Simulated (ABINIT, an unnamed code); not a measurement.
# TlH3 (Pm-3m): zone-centre phonons

Which modes does TlH3 (Pm-3m) have at the zone centre?

Main program and level: ABINIT 10.8.3; DFT LDA, scalar-relativistic, plane waves, HGH norm-conserving pseudopotentials.

The structure was built from a prototype and need not be the compound's stable phase.

## 1. The structure

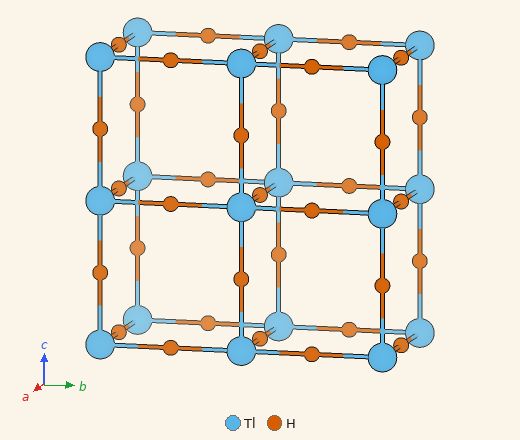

Start, viewed slightly off an axis; thallium blue, hydrogen orange. 1×2×2 cells are drawn. Some periodic images of atoms are drawn too.

## 2. Relaxing the cell and atoms

The harmonic expansion starts where the forces on the atoms vanish, and stress shifts the frequencies, so cell and atoms are relaxed with tight thresholds.

The starting cell comes from a relaxation made beforehand in the unnamed code (LDA, PseudoDojo NC).

File relax.abi:

```
# relaxation
ionmov 2
optcell 2
dilatmx 1.08
ntime 40
tolmxf 1.0d-05
tolvrs 1.0d-14
prtwf 0
prtden 0
chksymtnons 0

# basis, mesh and filling
ecut 35.0
ecutsm 0.5
ixc 7
ngkpt 8 8 8
nshiftk 1
shiftk 0.0 0.0 0.0
istwfk *1
occopt 7
tsmear 0.01
nband 8
nstep 100
diemac 1000000.0
prtebands 0
prtgsr 0

# cell and atoms
acell 7.294327651 7.294327651 7.294327651
rprim 
    1.0 0.0 0.0
    0.0 1.0 0.0
    0.0 0.0 1.0
ntypat 2
znucl 81 1
natom 4
typat 1 2 2 2
xred 
    0.0 0.0 0.0
    0.5 0.0 0.0
    0.0 0.5 0.0
    0.0 0.0 0.5
pp_dirpath "./pseudo"
pseudos "Tl.hgh, H.hgh"
```

Run with:

```sh
$ OMP_NUM_THREADS=1 mpirun -n 2 abinit relax.abi > relax.log
```

Numbers of over 12 decimals in the logs are rounded to 6 here.

relax.abo, the main output file:

```text
[banners, grids, parts of the stress and lines that vanish by symmetry left out]
- input  file    -> relax.abi
- output file    -> relax.abo
- root for input  files -> relaxi
[...]
Symmetries : space group Pm -3 m (#221); Bravais cP (primitive cubic)
[...]
mpw =        4945          nfft =       91125          nkpt =          35
[...]
== DATASET  1 ==================================================================
[...]
cutoff_energies: {ecut:  35.0, pawecutdg:  -1.0, }
[...]
Exchange-correlation functional for the present dataset will be:
  LDA: Perdew-Wang 92 LSD fit to Ceperley-Alder data - ixc=7
[...]
ETOT  1  -3.817425    -3.817E+00 2.050E-02 7.595E+01
 ETOT  2  -3.826099    -8.673E-03 1.641E-03 1.385E+01
 ETOT  3  -3.826676    -5.778E-04 3.092E-04 7.002E-01
 ETOT  4  -3.826699    -2.261E-05 8.109E-05 6.833E-02
 ETOT  5  -3.826700    -1.233E-06 1.250E-05 1.771E-03
[...]
At SCF step   11       vres2   =  1.68E-16 < tolvrs=  1.00E-14 =>converged.
[...]
sigma(1 1)=  1.31874694E-04  sigma(3 2)=  0.00000000E+00
  sigma(2 2)=  1.31874694E-04  sigma(3 1)=  0.00000000E+00
  sigma(3 3)=  1.31874694E-04  sigma(2 1)=  0.00000000E+00
[...]
convergence: {deltae:  2.087E-14, res2:  1.685E-16, residm:  3.060E-09, diffor: null, }
etotal    :  -3.82670021E+00
[...]
ETOT  1  -3.827245    -3.827E+00 2.279E-02 3.030E-01
[...]
At SCF step    9       vres2   =  3.90E-16 < tolvrs=  1.00E-14 =>converged.
[...]
sigma(1 1)=  1.18253382E-04  sigma(3 2)=  0.00000000E+00
  sigma(2 2)=  1.18253382E-04  sigma(3 1)=  0.00000000E+00
  sigma(3 3)=  1.18253382E-04  sigma(2 1)=  0.00000000E+00
[...]
convergence: {deltae:  7.461E-14, res2:  3.903E-16, residm:  9.844E-12, diffor: null, }
etotal    :  -3.82727442E+00
[...]
ETOT  1  -3.827563    -3.828E+00 6.484E-04 1.812E+01
[...]
At SCF step   10       vres2   =  4.71E-16 < tolvrs=  1.00E-14 =>converged.
[...]
sigma(1 1)= -1.51959676E-05  sigma(3 2)=  0.00000000E+00
  sigma(2 2)= -1.51959676E-05  sigma(3 1)=  0.00000000E+00
  sigma(3 3)= -1.51959676E-05  sigma(2 1)=  0.00000000E+00
[...]
convergence: {deltae: -4.210E-13, res2:  4.715E-16, residm:  3.603E-13, diffor: null, }
etotal    :  -3.82922420E+00
[...]
ETOT  1  -3.829228    -3.829E+00 4.576E-08 2.202E-01
[...]
At SCF step    9       vres2   =  6.09E-16 < tolvrs=  1.00E-14 =>converged.
[...]
sigma(1 1)=  6.84970064E-07  sigma(3 2)=  0.00000000E+00
  sigma(2 2)=  6.84970064E-07  sigma(3 1)=  0.00000000E+00
  sigma(3 3)=  6.84970064E-07  sigma(2 1)=  0.00000000E+00
[...]
convergence: {deltae: -2.518E-13, res2:  6.093E-16, residm:  2.301E-12, diffor: null, }
etotal    :  -3.82924896E+00
[...]
ETOT  1  -3.829249    -3.829E+00 2.147E-09 4.130E-04
[...]
ETOT  7  -3.829249     4.796E-14 1.333E-13 1.340E-14
 ETOT  8  -3.829249    -2.931E-14 2.483E-13 6.920E-17
 At SCF step    8       vres2   =  6.92E-17 < tolvrs=  1.00E-14 =>converged.
[...]
sigma(1 1)=  5.74034587E-08  sigma(3 2)=  0.00000000E+00
  sigma(2 2)=  5.74034587E-08  sigma(3 1)=  0.00000000E+00
  sigma(3 3)=  5.74034587E-08  sigma(2 1)=  0.00000000E+00
[...]
convergence: {deltae: -2.931E-14, res2:  6.920E-17, residm:  2.483E-13, diffor: null, }
etotal    :  -3.82924901E+00
[...]
At Broyd/MD step   5, gradients are converged :
[...]
sigma(1 1)=  5.74034587E-08  sigma(3 2)=  0.00000000E+00
  sigma(2 2)=  5.74034587E-08  sigma(3 1)=  0.00000000E+00
  sigma(3 3)=  5.74034587E-08  sigma(2 1)=  0.00000000E+00
[...]
- sigma(1 1)=  1.68886806E-03  sigma(3 2)=  0.00000000E+00
- sigma(2 2)=  1.68886806E-03  sigma(3 1)=  0.00000000E+00
- sigma(3 3)=  1.68886806E-03  sigma(2 1)=  0.00000000E+00
[...]
fcart     -0.0000000000E+00 -0.0000000000E+00 -0.0000000000E+00
           strten      5.7403458655E-08  5.7403458655E-08  5.7403458655E-08
================================================================================

[key lines of the parts left out:]
pressure_GPa:  -1.6889E-03
Total energy (etotal) [Ha]= -3.82924901428908E+00
```

Run time: 48 s. Hardware: 2 MPI ranks of Intel Xeon 6975P-C (Granite Rapids), shared host; 97 s of CPU time.

Step by step:

```
step  energy less that of the first step (eV)  largest force (eV/Å)  volume (Å³)
   1                                   0.0000                0.0000        57.51
   2                                  -0.0156                0.0000        56.83
   3                                  -0.0687                0.0000        51.72
   4                                  -0.0694                0.0000        52.24
   5                                  -0.0694                0.0000        52.22
```

```
conventional cell, symmetrised  before  after  change
                         a (Å)   3.860  3.738  -3.2 %
                         b (Å)   3.860  3.738  -3.2 %
                         c (Å)   3.860  3.738  -3.2 %
              volume (Å³/atom)   14.38  13.06  -9.2 %
```

Final coordinates:

```cif
data_structure
_symmetry_space_group_name_H-M 'P 1'
_symmetry_Int_Tables_number 1
_cell_length_a 3.7378
_cell_length_b 3.7378
_cell_length_c 3.7378
_cell_angle_alpha 90.000
_cell_angle_beta 90.000
_cell_angle_gamma 90.000
_cell_volume 52.22
loop_
_atom_site_label
_atom_site_type_symbol
_atom_site_fract_x
_atom_site_fract_y
_atom_site_fract_z
_atom_site_occupancy
Tl1 Tl 0.00000 0.00000 0.00000 1
H2 H 0.50000 0.00000 0.00000 1
H3 H 0.00000 0.50000 0.00000 1
H4 H 0.00000 0.00000 0.50000 1
```

Numbers from this step:

| Quantity | Value |
| --- | --- |
| volume per atom | 13.06 Å³ |
| pressure | -0.001689 GPa |
| gap on the k-mesh | 0 eV |

The volume changes by -9.2 % from the cell with which this run began.

## 3. Self-consistent run for the response

First-order wavefunctions inherit every error of the ground state, hence the very tight tolvrs. ecutsm is kept as in the relaxation, so that the cell stays at rest. Occupations are smeared.

File gs.abi:

```
# ground state
tolvrs 1.0d-16
prtden 1
prtwf 1

# basis, mesh and filling
ecut 35.0
ecutsm 0.5
ixc 7
ngkpt 8 8 8
nshiftk 1
shiftk 0.0 0.0 0.0
istwfk *1
occopt 7
tsmear 0.01
nband 8
nstep 100
diemac 1000000.0
prtebands 0
prtgsr 0

# cell and atoms
acell 7.063429044 7.063429044 7.063429044
rprim 
    1.0 0.0 0.0
    0.0 1.0 0.0
    0.0 0.0 1.0
ntypat 2
znucl 81 1
natom 4
typat 1 2 2 2
xred 
    0.0 0.0 0.0
    0.5 0.0 0.0
    0.0 0.5 0.0
    0.0 0.0 0.5
pp_dirpath "./pseudo"
pseudos "Tl.hgh, H.hgh"
```

Run with:

```sh
$ OMP_NUM_THREADS=1 mpirun -n 2 abinit gs.abi > gs.log
```

gs.abo, the main output file:

```text
[banners, grids, parts of the stress and lines that vanish by symmetry left out]
- input  file    -> gs.abi
- output file    -> gs.abo
- root for input  files -> gsi
[...]
Symmetries : space group Pm -3 m (#221); Bravais cP (primitive cubic)
[...]
mpw =        3514          nfft =       64000          nkpt =          35
[...]
== DATASET  1 ==================================================================
[...]
cutoff_energies: {ecut:  35.0, pawecutdg:  -1.0, }
[...]
Exchange-correlation functional for the present dataset will be:
  LDA: Perdew-Wang 92 LSD fit to Ceperley-Alder data - ixc=7
[...]
ETOT  1  -3.821240    -3.821E+00 2.450E-02 5.790E+01
 ETOT  2  -3.828673    -7.433E-03 2.408E-04 1.008E+01
 ETOT  3  -3.829219    -5.461E-04 1.432E-04 6.227E-01
 ETOT  4  -3.829248    -2.903E-05 2.545E-04 3.851E-02
 ETOT  5  -3.829249    -8.989E-07 3.278E-05 8.425E-04
[...]
ETOT 10  -3.829249    -1.350E-13 2.060E-07 2.613E-15
 ETOT 11  -3.829249    -1.998E-13 1.972E-08 1.091E-17
 At SCF step   11       vres2   =  1.09E-17 < tolvrs=  1.00E-16 =>converged.
[...]
sigma(1 1)=  5.73919734E-08  sigma(3 2)=  0.00000000E+00
  sigma(2 2)=  5.73919734E-08  sigma(3 1)=  0.00000000E+00
  sigma(3 3)=  5.73919734E-08  sigma(2 1)=  0.00000000E+00
[...]
convergence: {deltae: -1.998E-13, res2:  1.091E-17, residm:  1.972E-08, diffor: null, }
etotal    :  -3.82924901E+00
[...]
sigma(1 1)=  5.73919734E-08  sigma(3 2)=  0.00000000E+00
  sigma(2 2)=  5.73919734E-08  sigma(3 1)=  0.00000000E+00
  sigma(3 3)=  5.73919734E-08  sigma(2 1)=  0.00000000E+00
[...]
- sigma(1 1)=  1.68853015E-03  sigma(3 2)=  0.00000000E+00
- sigma(2 2)=  1.68853015E-03  sigma(3 1)=  0.00000000E+00
- sigma(3 3)=  1.68853015E-03  sigma(2 1)=  0.00000000E+00
[...]
fcart     -0.0000000000E+00 -0.0000000000E+00 -0.0000000000E+00
           strten      5.7391973404E-08  5.7391973404E-08  5.7391973404E-08
================================================================================

[key lines of the parts left out:]
pressure_GPa:  -1.6885E-03
```

It took 8.3 s on 2 MPI ranks; 16 s of CPU time.

The cell stands at -0.0017 GPa, close enough for phonons.

(Continued in part 2 of 4.)

[Host names and launcher messages were left out of these logs when they were recorded.]

[Logs are printed without paths, hosts, clocks, repeated set-up lines and the standing remarks that a program may print on its own settings, such as how far it seeks lower states.]

[Hosts, paths, dates, database ids (printed as entryN), source tags and the programs' standing remarks are cut or masked in the printed files.]
